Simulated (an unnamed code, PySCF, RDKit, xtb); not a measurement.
# SiPH5OF+: a search for the lowest isomer, part 3 of 3

Task: start from the formula SiPH5OF+ (charge +1), draw up candidate structures, narrow them down in stages, and characterise the one that lies lowest at 400 K.

xtb, the unnamed code and PySCF; isolated molecules.

### 15 Electronic excitations (TD-CAM-B3LYP/def2-SVPD)

An in-house driver calls PySCF's response routines at TD-CAM-B3LYP/def2-SVPD; it has no typed input.

The program printed:

```text
coarse grid: 8520 points
cycle   1  E = -808.1587510113  dE =  5.281e-01  |g| = 8.040e-01  |ddm| = 3.232e+00
cycle   2  E = -808.0908964992  dE =  6.785e-02  |g| = 1.073e+00  |ddm| = 1.751e+00
cycle   3  E = -808.2927577739  dE = -2.019e-01  |g| = 5.669e-02  |ddm| = 8.435e-01
cycle   4  E = -808.2934608346  dE = -7.031e-04  |g| = 1.639e-02  |ddm| = 1.526e-01
cycle   5  E = -808.2935248071  dE = -6.397e-05  |g| = 6.859e-03  |ddm| = 3.616e-02
cycle   6  E = -808.2935324665  dE = -7.659e-06  |g| = 2.954e-03  |ddm| = 8.430e-03
final grid: 73528 points
cycle   7  E = -808.3944929970  dE = -9.622e-06  |g| = 3.276e-03  |ddm| = 1.587e-02
cycle   8  E = -808.3944916051  dE =  1.392e-06  |g| = 4.428e-03  |ddm| = 5.808e-03
cycle   9  E = -808.3944948768  dE = -3.272e-06  |g| = 1.287e-04  |ddm| = 3.087e-03
cycle  10  E = -808.3944948818  dE = -5.009e-09  |g| = 5.698e-05  |ddm| = 3.465e-04
cycle  11  E = -808.3944948828  dE = -9.893e-10  |g| = 5.466e-06  |ddm| = 1.111e-04
converged SCF energy = -808.3944948828

Static polarisability (au): isotropic 48.412, principal 43.102 45.981 56.154

Singlet excitations
state   eV       nm        f      main configurations
  1   7.8307    158.3   0.03013   H->L 0.94
  2   8.2520    150.2   0.00355   H->L+1 0.92
  3   8.5976    144.2   0.01707   H-1->L 0.83
  4   8.9408    138.7   0.03986   H-1->L+1 0.45, H->L+2 0.23
  5   9.2007    134.8   0.24405   H->L+3 0.37, H->L+2 0.28, H-1->L+1 0.25
  6   9.3945    132.0   0.06438   H->L+2 0.31, H->L+3 0.27, H-2->L 0.25
  7   9.4925    130.6   0.04467   H-2->L 0.42, H->L+3 0.20, H-1->L+2 0.09
  8   9.6034    129.1   0.02755   H-1->L+2 0.36, H-2->L+1 0.16, H->L+4 0.11

Triplet excitations (Tamm-Dancoff, eV): 7.1479 7.5622 8.0438
```

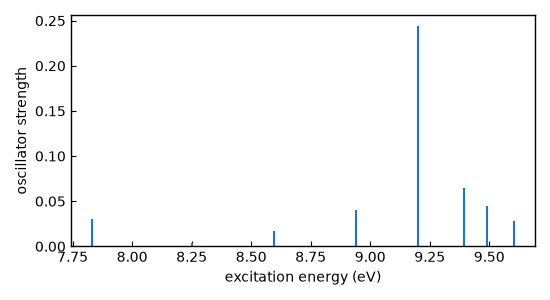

Vertical excitations as sticks.

The roots found:

```tsv
excited state	energy (eV)	strength
1	7.831	0.0301
2	8.252	0.0036
3	8.598	0.0171
4	8.941	0.0399
5	9.201	0.2440
6	9.395	0.0644
7	9.492	0.0447
8	9.603	0.0276
```

### 16 NMR shieldings (GIAO PBE0/pcSseg-1)

An in-house driver calls PySCF's response routines at GIAO PBE0/pcSseg-1; it has no typed input.

The program printed:

```text
coarse grid: 8520 points
cycle   1  E = -808.1125179418  dE =  5.649e-01  |g| = 8.383e-01  |ddm| = 2.630e+00
cycle   2  E = -807.9275499563  dE =  1.850e-01  |g| = 1.342e+00  |ddm| = 1.424e+00
cycle   3  E = -808.2387576360  dE = -3.112e-01  |g| = 5.971e-02  |ddm| = 9.360e-01
cycle   4  E = -808.2393425558  dE = -5.849e-04  |g| = 3.211e-02  |ddm| = 8.201e-02
cycle   5  E = -808.2395028999  dE = -1.603e-04  |g| = 1.191e-02  |ddm| = 2.704e-02
cycle   6  E = -808.2395234001  dE = -2.050e-05  |g| = 2.286e-03  |ddm| = 7.843e-03
cycle   7  E = -808.2395243561  dE = -9.559e-07  |g| = 2.992e-04  |ddm| = 2.109e-03
final grid: 73528 points
cycle   8  E = -808.2773014556  dE = -1.846e-05  |g| = 5.286e-03  |ddm| = 1.343e-02
cycle   9  E = -808.2772959792  dE =  5.476e-06  |g| = 7.743e-03  |ddm| = 8.145e-03
cycle  10  E = -808.2773061747  dE = -1.020e-05  |g| = 6.210e-04  |ddm| = 4.762e-03
cycle  11  E = -808.2773062479  dE = -7.322e-08  |g| = 9.857e-05  |ddm| = 6.173e-04
cycle  12  E = -808.2773062489  dE = -9.713e-10  |g| = 6.342e-05  |ddm| = 9.314e-05
cycle  13  E = -808.2773062495  dE = -5.871e-10  |g| = 8.226e-06  |ddm| = 3.980e-05
converged SCF energy = -808.2773062495

GIAO shielding tensors (ppm)
atom      isotropic    diamagn.    paramagn.     s11        s22        s33       span
  0 F      295.438     472.288    -176.850    216.346    313.431    356.536    140.190
  1 O      258.802     386.428    -127.627    205.322    276.014    295.070     89.747
  2 P      481.760     968.785    -487.025    473.787    481.013    490.480     16.693
  3 Si     380.317     877.468    -497.151    336.839    381.903    422.209     85.370
  4 H       26.443      27.213      -0.769     19.138     20.079     40.113     20.974
  5 H       25.310      26.895      -1.585     22.236     22.439     31.255      9.020
  6 H       26.068      25.255       0.813     21.995     22.908     33.301     11.306
  7 H       25.796      27.339      -1.542     21.829     22.822     32.738     10.908
  8 H       26.094      28.703      -2.609     22.009     22.759     33.514     11.505
```

Isotropic shieldings, averaged over atoms that the bond graph makes equivalent (absolute, not shifts):

```tsv
atoms	shielding (ppm)
F1	295.4
O2	258.8
P3	481.8
Si4	380.3
H5	26.44
H6	25.31
H7, H8, H9	25.99
```

### 17 One electron fewer at the same geometry (PBE0/def2-TZVPD)

input.yaml

```yaml
crystal:
  periodic: [false, false, false]
  atoms:
    - symbol: F
      position_ang: [0.085140, 0.057985, -1.037535]
    - symbol: O
      position_ang: [1.347989, -2.296926, -1.556205]
    - symbol: P
      position_ang: [0.173305, -2.041320, 1.169748]
    - symbol: Si
      position_ang: [1.214164, -0.994897, -0.611501]
    - symbol: H
      position_ang: [1.801691, -2.350243, -2.409907]
    - symbol: H
      position_ang: [2.435453, -0.312274, -0.155284]
    - symbol: H
      position_ang: [0.968986, -3.032500, 1.781385]
    - symbol: H
      position_ang: [-1.005763, -2.693971, 0.750658]
    - symbol: H
      position_ang: [-0.216277, -1.162714, 2.202244]
basis:
  gaussian: {orbitals: def2-TZVPD}
total_charge: 2
magnetization: {spin_polarized: true, initial_magnetization: 1}
hamiltonian: {xc: {name: PBE0}}
```

The run is started by

```console
$ dft run input.yaml --threads 1 --pin off --max-ram 2610MiB --events-out events.jsonl --progress --plain --runs-dir runs
```

The program printed, shortened:

```text
Warning: RAYON_NUM_THREADS=1 ignored (pool sized by the plan → 1); use --threads N
[... 2 set-up lines as earlier in the session ...]
[...]
1224 factors; their error is unknown
[...]
mean field -21981.56450449 eV, -807.8075959003 hartree, gradient 2.6e-5 eV, S^2 0.760426; 2 other end points of the search recorded, 0 dependent functions left out
reference -21981.56454405 eV, -807.8075973541 hartree; 25, 24 occupied and 186, 187 virtual orbitals, 1224 factors
Total energy: -21981.56454405 eV, -807.8075973541 hartree
```

Wall time 25 s (1 thread of Intel Xeon Platinum 8259CL at 2.50GHz (Skylake/Cascade Lake), shared host); peak memory 0.62 GiB.

Difference from the parent: 17.00 eV.

### 18 One electron more at the same geometry (PBE0/def2-TZVPD)

input.yaml

```yaml
crystal:
  periodic: [false, false, false]
  atoms:
    - {symbol: F, position_ang: [0.085140, 0.057985, -1.037535]}
    - {symbol: O, position_ang: [1.347989, -2.296926, -1.556205]}
    - {symbol: P, position_ang: [0.173305, -2.041320, 1.169748]}
    - {symbol: Si, position_ang: [1.214164, -0.994897, -0.611501]}
    - {symbol: H, position_ang: [1.801691, -2.350243, -2.409907]}
    - {symbol: H, position_ang: [2.435453, -0.312274, -0.155284]}
    - {symbol: H, position_ang: [0.968986, -3.032500, 1.781385]}
    - {symbol: H, position_ang: [-1.005763, -2.693971, 0.750658]}
    - {symbol: H, position_ang: [-0.216277, -1.162714, 2.202244]}
basis:
  gaussian:
    orbitals: def2-TZVPD
hamiltonian:
  xc: {name: PBE0}
magnetization:
  spin_polarized: true
  initial_magnetization: 1
scf:
  lower_state_search: off
```

The run is started by

```console
$ dft run input.yaml --threads 1 --pin off --max-ram 2610MiB --events-out events.jsonl --progress --plain --runs-dir runs
```

The program printed, shortened:

```text
Warning: RAYON_NUM_THREADS=1 ignored (pool sized by the plan → 1); use --threads N
[... 2 set-up lines as earlier in the session ...]
[...]
1224 factors; their error is unknown
[...]
mean field -22002.76353947 eV, -808.5866460666 hartree, gradient 7.2e-6 eV, S^2 0.753328; 0 other end points of the search recorded, 0 dependent functions left out
reference -22002.76359072 eV, -808.5866479500 hartree; 26, 25 occupied and 185, 186 virtual orbitals, 1224 factors
Total energy: -22002.76359072 eV, -808.5866479500 hartree
Checks for a lower state left out: stability, starts, cluster_reference, orbital_swaps, neighbouring_geometries, increment
```

It took 14 s on 1 thread of Intel Xeon Platinum 8259CL at 2.50GHz (Skylake/Cascade Lake), shared host; peak memory 0.55 GiB.

Parent less the species with the added electron: 4.20 eV.

### 19 The triplet at the same geometry (PBE0/def2-TZVPD)

input.yaml

```yaml
crystal:
  periodic: [false, false, false]
  atoms:
    - symbol: F
      position_ang: [0.085140, 0.057985, -1.037535]
    - symbol: O
      position_ang: [1.347989, -2.296926, -1.556205]
    - symbol: P
      position_ang: [0.173305, -2.041320, 1.169748]
    - symbol: Si
      position_ang: [1.214164, -0.994897, -0.611501]
    - symbol: H
      position_ang: [1.801691, -2.350243, -2.409907]
    - symbol: H
      position_ang: [2.435453, -0.312274, -0.155284]
    - symbol: H
      position_ang: [0.968986, -3.032500, 1.781385]
    - symbol: H
      position_ang: [-1.005763, -2.693971, 0.750658]
    - symbol: H
      position_ang: [-0.216277, -1.162714, 2.202244]
basis:
  gaussian:
    orbitals: def2-TZVPD
total_charge: 1
magnetization:
  spin_polarized: true
  initial_magnetization: 2
hamiltonian:
  xc: {name: PBE0}
```

The run is started by

```console
$ dft run input.yaml --threads 1 --pin off --max-ram 2610MiB --events-out events.jsonl --progress --plain --runs-dir runs
```

The program printed, shortened:

```text
Warning: RAYON_NUM_THREADS=1 ignored (pool sized by the plan → 1); use --threads N
[... 2 set-up lines as earlier in the session ...]
[...]
1224 factors; their error is unknown
[...]
mean field -21991.75632360 eV, -808.1821383446 hartree, gradient 1.2e-5 eV, S^2 2.006548; 6 other end points of the search recorded, 0 dependent functions left out
reference -21991.75637207 eV, -808.1821401258 hartree; 26, 24 occupied and 185, 187 virtual orbitals, 1224 factors
Total energy: -21991.75637207 eV, -808.1821401258 hartree
```

Run time: 47 s. Hardware: 1 thread of Intel Xeon Platinum 8259CL at 2.50GHz (Skylake/Cascade Lake), shared host; peak memory 0.64 GiB.

It lies 6.81 eV above the singlet.

### 20 Stability of the closed-shell solution (PBE0/def2-SVP)

mol.xyz

```xyz
9
FH5OPSi
F      0.085140     0.057985    -1.037535
O      1.347989    -2.296926    -1.556205
P      0.173305    -2.041320     1.169748
Si     1.214164    -0.994897    -0.611501
H      1.801691    -2.350243    -2.409907
H      2.435453    -0.312274    -0.155284
H      0.968986    -3.032500     1.781385
H     -1.005763    -2.693971     0.750658
H     -0.216277    -1.162714     2.202244
```

run.py

```python
from pyscf import gto, dft

mol = gto.M(
    atom='mol.xyz',
    basis='def2-svp',
    max_memory=1860,
    charge=1,
    verbose=3,
)

calc0 = dft.RKS(mol, xc='pbe0')
calc0 = calc0.density_fit(auxbasis='def2-universal-jkfit')
calc0.max_cycle = 100
calc0.grids.level = 3
calc0.kernel()
if not calc0.converged:
    calc0 = calc0.newton().run(calc0.mo_coeff, calc0.mo_occ)

energy = calc0.e_tot
print(f'total energy: {energy:.8f} hartree')
mo_i, mo_e, stable_i, stable_e = calc0.stability(internal=True, external=True, return_status=True)
print('stable: internal', stable_i, 'external', stable_e)
```

The run is started by

```console
$ OMP_NUM_THREADS=1 python run.py
```

The program printed:

```text
converged SCF energy = -807.978269562069
total energy: -807.97826956 hartree
<class 'pyscf.df.df_jk.DFRKS'> wavefunction is stable in the internal stability analysis
<class 'pyscf.df.df_jk.DFRKS'> wavefunction is stable in the real -> complex stability analysis
<class 'pyscf.df.df_jk.DFRKS'> wavefunction is stable in the RHF/RKS -> UHF/UKS stability analysis
stable: internal True external True
```

### 21 Outcome

The summary covers parts 1 to 3.

```
                                                      quantity                                                                     value
                                        lowest structure found                                           O[Si@@H](F)[P@H3+], singlet, C1
                                                 next finalist                        F[SiH2]O[P@H3+], singlet, 2.9 kcal/mol higher in G
                     share at equilibrium, among the finalists                                                                    97.4 %
                                                        funnel  38 starts, 31 minima at GFN2-xTB, 17 screening runs, 3 relaxed, 3 ranked
harmonic wavenumbers, lowest and highest (PBE0-D3(BJ)/pcseg-1)                                                         101 and 3845 cm⁻¹
                           rotational constants, same geometry                                              0.1972, 0.1017, 0.07624 cm⁻¹
                                 HOMO energy (PBE0/def2-TZVPD)                                                                 -14.77 eV
                                 LUMO energy (PBE0/def2-TZVPD)                                                                  -6.00 eV
                               HOMO–LUMO gap (PBE0/def2-TZVPD)                                                                   8.77 eV
                    lowest excitation (TD-CAM-B3LYP/def2-SVPD)                                                       7.83 eV (f = 0.030)
                  strongest of the states computed, same level                                                       9.20 eV (f = 0.244)
           lowest triplet excitation, same level, Tamm-Dancoff                                                                   7.15 eV
                                    vertical ionisation energy                                                                  17.00 eV
                vertical recombination energy (electron added)                                                                   4.20 eV
                                 vertical triplet less singlet                                                                  +6.81 eV
```

The lowest structure found is `O[Si@@H](F)[P@H3+]`. The margin, 2.9 kcal/mol, is modest. r2SCAN-D4/def2-SVP, PBE0-D3(BJ)/pcseg-1, HF/def2-SVP and MP2/def2-SVP already put its bonding pattern lowest among the structures in one piece; GFN2-xTB favours the singlet F[SiH2]O[P@H3+]; HF/STO-3G favours the singlet F[SiH2][OH+]P (c330a, not a finalist). 4 minima inside the window were never screened. The search is not exhaustive (a finite list of starts, one conformer a finalist), so a lower isomer can't be ruled out. Patterns outside the rules of the enumeration were met only by chance.
